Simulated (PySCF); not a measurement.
# Spin–spin coupling calculation, with input and output: C₅F₁₂O

System: C₅F₁₂O, SMILES FOC(C(F)(F)F)(C(F)(F)F)C(F)(F)C(F)(F)F.
Method: PBE/pcJ-1 indirect spin-spin coupling, non-relativistic, gas phase (PySCF 2.14.0).

The geometry comes from this level: PBE0-D3(BJ)/def2-SVP. Figures and captions count atoms from 1; the log counts them from 0 in places.

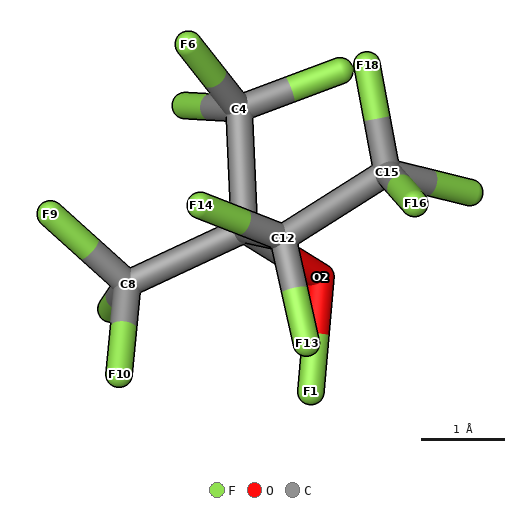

**Figure 1.** The structure (stick view, seen at a tilt; atoms are numbered from 1 in the order of the input).

Summary

| quantity | value |
| --- | --- |
| outcome | converged |
| total energy | −1462.362074 hartree |
| HOMO | −7.79 eV |
| LUMO | −3.74 eV |
| dipole moment | 0.55 D |
| hardware | 8 threads of Intel Xeon (Sapphire Rapids), 64 GiB of memory available, shared host |
| wall time | 3.5 min (CPU time 6.1 min) |
| peak memory | 4.8 GiB |

Input
```
{"job": {"kind": "j", "xc": "PBE", "basis": "pcJ-1"}, "charge": 0, "multiplicity": 1}
F      0.479030    -0.466167    -2.497342
O      0.109344     0.571729    -1.629330
C     -0.335314    -0.003120    -0.434615
C     -1.107137     1.187460     0.222954
F     -2.247506     1.395657    -0.412086
F     -1.363284     0.928675     1.492387
F     -0.381774     2.292795     0.142793
C     -1.348197    -1.174848    -0.707682
F     -2.135951    -1.345959     0.346328
F     -0.720339    -2.313194    -0.942358
F     -2.094608    -0.879059    -1.755305
C      0.858899    -0.524700     0.427005
F      1.601886    -1.330736    -0.336673
F      0.371253    -1.227056     1.458509
C      1.847693     0.524224     1.007205
F      2.878562    -0.128276     1.519332
F      2.279921     1.336077     0.057027
F      1.280521     1.234038     1.970154
```

The first line tells a small driver script what to run in PySCF; the rest is the geometry in Å.

Log
```
coarse grid: 19552 points
cycle   1  E = -1461.6833816383  dE =  3.321e+00  |g| = 1.694e+00  |ddm| = 4.241e+00
cycle   2  E = -1460.0526480196  dE =  1.631e+00  |g| = 3.747e+00  |ddm| = 3.216e+00
cycle   3  E = -1462.1063870134  dE = -2.054e+00  |g| = 2.571e-01  |ddm| = 2.396e+00
cycle   4  E = -1462.1073275338  dE = -9.405e-04  |g| = 2.609e-01  |ddm| = 3.447e-01
cycle   5  E = -1462.1179004921  dE = -1.057e-02  |g| = 8.639e-02  |ddm| = 1.724e-01
cycle   6  E = -1462.1190227519  dE = -1.122e-03  |g| = 2.425e-02  |ddm| = 5.755e-02
cycle   7  E = -1462.1191127895  dE = -9.004e-05  |g| = 5.711e-03  |ddm| = 1.610e-02
cycle   8  E = -1462.1191175521  dE = -4.763e-06  |g| = 1.771e-03  |ddm| = 4.789e-03
final grid: 206496 points
cycle   9  E = -1462.3619961081  dE = -8.645e-04  |g| = 2.287e-02  |ddm| = 5.402e-02
cycle  10  E = -1462.3617293933  dE =  2.667e-04  |g| = 4.711e-02  |ddm| = 4.099e-02
cycle  11  E = -1462.3620697051  dE = -3.403e-04  |g| = 5.506e-03  |ddm| = 2.847e-02
cycle  12  E = -1462.3620729617  dE = -3.257e-06  |g| = 3.146e-03  |ddm| = 4.497e-03
cycle  13  E = -1462.3620744423  dE = -1.481e-06  |g| = 5.554e-04  |ddm| = 1.872e-03
cycle  14  E = -1462.3620744869  dE = -4.460e-08  |g| = 1.917e-04  |ddm| = 4.815e-04
cycle  15  E = -1462.3620744921  dE = -5.210e-09  |g| = 4.248e-05  |ddm| = 1.270e-04
cycle  16  E = -1462.3620744923  dE = -2.524e-10  |g| = 1.587e-05  |ddm| = 3.849e-05
```

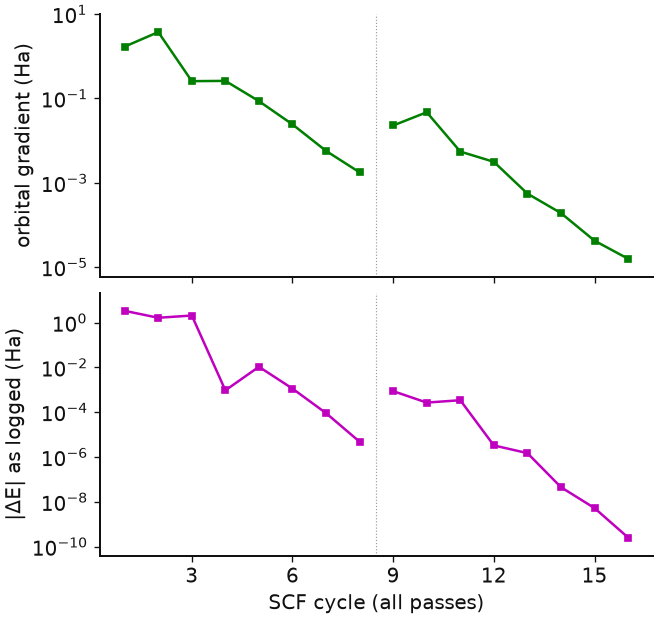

**Figure 2.** Convergence of the self-consistent field: orbital gradient and size of the energy change against the SCF cycle. The dotted line marks the change from a coarse to the final integration grid. The first 8 cycles use a coarse grid, the final grid takes over at cycle 9, and the field converges after 16 cycles in all.

```
converged SCF energy = -1462.3620744923

Indirect spin-spin couplings (Hz)
  i      j    bonds     total        FC       PSO       DSO        SD
  0 F    1 O    1   -478.726   192.363  -443.871    -0.746  -226.472
  0 F    2 C    2      7.609    -1.753     4.881     0.477     4.005
  0 F    3 C    3      5.771     4.270    -0.715    -0.048     2.263
  0 F    4 F    4      3.893     3.123     2.931    -0.504    -1.657
  0 F    5 F    4     31.165    -0.397     5.685    -1.168    27.046
  0 F    6 F    4    -11.349    -0.549    -3.338    -0.703    -6.759
  0 F    7 C    3     11.361    11.346    -1.030     0.586     0.459
  0 F    8 F    4     -0.636    -0.410     1.664    -1.038    -0.851
  0 F    9 F    4     44.911    10.484    19.615     1.525    13.287
  0 F   10 F    4     26.808     4.090    19.557     1.263     1.897
  0 F   11 C    3      1.031     1.755    -0.542     0.342    -0.524
  0 F   12 F    4     51.673    39.092     3.570     1.884     7.128
  0 F   13 F    4     -2.173     1.587    -1.968    -0.721    -1.072
  0 F   16 F    5     -1.761     0.919    -2.775     0.440    -0.345
  0 F   17 F    5      0.331    -0.085     1.518    -0.925    -0.177
  1 O    4 F    3      1.183     0.993     0.815    -0.203    -0.422
  1 O    5 F    3      4.559     3.293     0.231     0.077     0.958
  1 O    6 F    3     -5.936    -3.914    -1.286    -0.345    -0.391
  1 O    8 F    3      3.078     4.080     0.477     0.103    -1.582
  1 O    9 F    3     -0.273    -3.033     1.502    -0.027     1.285
  1 O   10 F    3     -0.581    -2.439     2.147    -0.218    -0.071
  1 O   12 F    3      2.366    -0.767     2.896    -0.187     0.424
  1 O   13 F    3      2.584     6.334    -0.791     0.089    -3.048
  1 O   15 F    4     -0.352    -0.217    -0.143     0.083    -0.075
  1 O   16 F    4     -5.782    -5.299     0.018    -0.301    -0.201
  1 O   17 F    4      0.178     0.226    -0.067    -0.003     0.023
  2 C    4 F    2     28.562    26.669    -0.777     0.570     2.099
  2 C    5 F    2     32.144    32.262    -1.889     0.639     1.132
  2 C    6 F    2     25.321    23.396    -0.911     0.585     2.252
  2 C    8 F    2     30.118    30.030    -1.648     0.627     1.110
  2 C    9 F    2     26.663    23.565    -0.073     0.582     2.590
  2 C   10 F    2     26.902    25.321    -0.825     0.573     1.833
  2 C   12 F    2     20.151    18.175    -0.708     0.669     2.014
  2 C   13 F    2     23.813    24.689    -2.604     0.696     1.032
  2 C   15 F    3      0.797     0.330     0.099    -0.091     0.459
  2 C   16 F    3     -2.157    -2.215    -0.370     0.452    -0.024
  2 C   17 F    3     -1.770    -1.794    -0.191     0.350    -0.136
  3 C    4 F    1   -391.855  -358.562   -41.643     1.839     6.510
  3 C    5 F    1   -389.234  -356.004   -41.616     1.887     6.500
  3 C    6 F    1   -387.918  -357.338   -39.565     1.869     7.116
  3 C    8 F    3     -1.277    -1.270    -0.472     0.594    -0.129
  3 C    9 F    3      2.789     3.009     0.022    -0.047    -0.195
  3 C   10 F    3     -1.171    -1.813     0.130     0.340     0.172
  3 C   12 F    3      5.440     5.543    -0.205    -0.007     0.108
  3 C   13 F    3     -0.312    -0.865     0.041     0.387     0.125
  3 C   15 F    4     -0.270    -0.210     0.096    -0.141    -0.014
  3 C   16 F    4      0.264     0.203    -0.177     0.264    -0.026
  4 F    5 F    2    -10.597   -20.582   -39.672     0.509    49.148
  4 F    6 F    2     -7.715   -11.945   -45.236     0.495    48.971
  4 F    7 C    3     -1.631    -1.629    -0.453     0.571    -0.120
  4 F    8 F    4      6.028    -0.007     6.047     1.200    -1.213
  4 F    9 F    4      3.643     2.647     2.011    -0.948    -0.067
  4 F   10 F    4     27.633    30.544    -6.937     1.804     2.223
  4 F   11 C    3      2.186     2.254    -0.056    -0.042     0.029
  4 F   12 F    4      8.827     2.965     1.027    -1.041     5.876
  4 F   13 F    4      0.238     1.762    -0.788    -0.649    -0.087
  4 F   15 F    5     -0.474    -0.480     1.174    -1.222     0.054
  4 F   17 F    5      1.805     2.111     0.623    -0.739    -0.190
  5 F    6 F    2      9.779   -25.922   -19.881     0.603    54.979
  5 F    7 C    3     -1.106    -1.766     0.095     0.361     0.205
  5 F    8 F    4     23.834    27.437    -7.651     1.916     2.132
  5 F    9 F    4      2.443     3.205    -0.131    -0.644     0.013
  5 F   10 F    4      6.687     0.473     5.342    -0.508     1.380
  5 F   11 C    3     -2.663    -2.791    -0.421     0.573    -0.023
  5 F   12 F    4      2.616     1.909     1.807    -0.763    -0.336
  5 F   13 F    4     14.599    18.491    -7.786     1.907     1.987
  5 F   14 C    4      0.265     0.221    -0.251     0.316    -0.021
  5 F   16 F    5      1.331     0.206     1.841    -0.322    -0.394
  5 F   17 F    5     26.872    32.301   -10.193     2.043     2.721
  6 F    7 C    3      1.834     2.051     0.004    -0.040    -0.182
  6 F    8 F    4      2.227     1.223     2.028    -0.897    -0.127
  6 F    9 F    4      6.553     3.142     0.774    -1.131     3.768
  6 F   10 F    4      1.388     3.693    -1.463    -0.639    -0.204
  6 F   11 C    3     -2.187    -2.395    -0.225     0.424     0.009
  6 F   12 F    4      1.881     1.332     2.059    -0.574    -0.936
  6 F   13 F    4      1.810    -0.900     2.558    -0.359     0.511
  6 F   15 F    5      2.201     2.565     0.416    -0.802     0.022
  6 F   16 F    5     11.744    15.471    -7.452     1.801     1.924
  6 F   17 F    5     17.721    22.862   -10.245     1.904     3.201
  7 C    8 F    1   -388.472  -358.918   -38.755     1.860     7.340
  7 C    9 F    1   -395.479  -362.587   -41.254     1.862     6.500
  7 C   10 F    1   -394.082  -359.132   -43.079     1.845     6.283
  7 C   12 F    3     -2.038    -2.052    -0.312     0.409    -0.082
  7 C   13 F    3     -1.080    -0.910    -0.689     0.610    -0.091
  7 C   15 F    4      2.951     2.781     0.179    -0.145     0.136
  7 C   16 F    4     -0.476    -0.523     0.104    -0.051    -0.006
  7 C   17 F    4      0.196     0.155     0.055    -0.030     0.016
  8 F    9 F    2     -2.470   -17.400   -36.463     0.551    50.842
  8 F   10 F    2     -3.445   -22.055   -31.507     0.471    49.646
  8 F   11 C    3     -0.526    -0.535    -0.260     0.304    -0.035
  8 F   12 F    4      3.012    -0.447     3.412    -0.438     0.486
  8 F   13 F    4     13.309    18.091    -9.478     1.818     2.877
  8 F   14 C    4      1.415     1.261     0.144    -0.039     0.049
  8 F   15 F    5      0.402     0.257     1.189    -0.761    -0.282
  8 F   16 F    5      0.190     0.101     0.996    -0.863    -0.044
  8 F   17 F    5     -0.203    -0.096     0.135    -0.205    -0.037
  9 F   10 F    2    -15.717   -19.259   -45.183     0.466    48.260
  9 F   11 C    3     -1.436    -1.310    -0.549     0.537    -0.114
  9 F   12 F    4     32.103    37.642   -10.428     2.056     2.832
  9 F   13 F    4      4.964    -0.764     4.316     1.348     0.063
  9 F   15 F    5     -0.809    -0.577     0.322    -0.549    -0.006
  9 F   16 F    5     -0.335    -0.299     0.657    -0.630    -0.063
  9 F   17 F    5     -0.165    -0.167     0.852    -0.794    -0.056
 10 F   11 C    3     -0.453    -0.231    -0.077    -0.059    -0.085
 10 F   12 F    4     -1.031     1.134    -1.586    -0.575    -0.004
 10 F   13 F    4      0.428    -0.353     2.427    -0.880    -0.767
 10 F   14 C    4      3.634     3.296     0.235    -0.170     0.273
 10 F   15 F    5      3.598     0.760     1.717    -1.077     2.197
 10 F   16 F    5     -0.571    -0.422     0.791    -0.712    -0.228
 10 F   17 F    5      0.275     0.189     1.043    -0.908    -0.049
 11 C   12 F    1   -360.446  -347.664   -25.147     1.825    10.540
 11 C   13 F    1   -355.965  -347.102   -22.142     1.819    11.461
 11 C   15 F    2     33.778    31.111     0.587     0.535     1.545
 11 C   16 F    2     41.076    39.545    -0.468     0.615     1.384
 11 C   17 F    2     42.401    41.244    -0.851     0.605     1.402
 12 F   13 F    2    244.251   -12.676   161.328     0.853    94.746
 12 F   14 C    2     31.634    32.024    -2.066     0.700     0.976
 12 F   15 F    3    -28.430    -5.022   -27.759     1.244     3.107
 12 F   16 F    3    -16.633    -2.246   -11.617     0.881    -3.651
 12 F   17 F    3     15.759   -18.397    14.709    -1.059    20.506
 13 F   14 C    2     30.687    30.871    -2.089     0.679     1.226
 13 F   15 F    3    -24.092    -7.670   -16.144     0.820    -1.097
 13 F   16 F    3     17.684   -19.685    15.245    -1.070    23.194
 13 F   17 F    3    -20.277    -6.083   -15.652     1.242     0.217
 14 C   15 F    1   -389.449  -357.362   -40.739     1.755     6.897
 14 C   16 F    1   -392.169  -362.093   -39.150     1.808     7.267
 14 C   17 F    1   -386.361  -356.756   -38.762     1.829     7.328
 15 F   16 F    2      6.047   -17.025   -29.070     0.230    51.912
 15 F   17 F    2     -2.397   -12.585   -39.336     0.299    49.225
 16 F   17 F    2      2.279   -26.152   -22.559     0.432    50.559
```
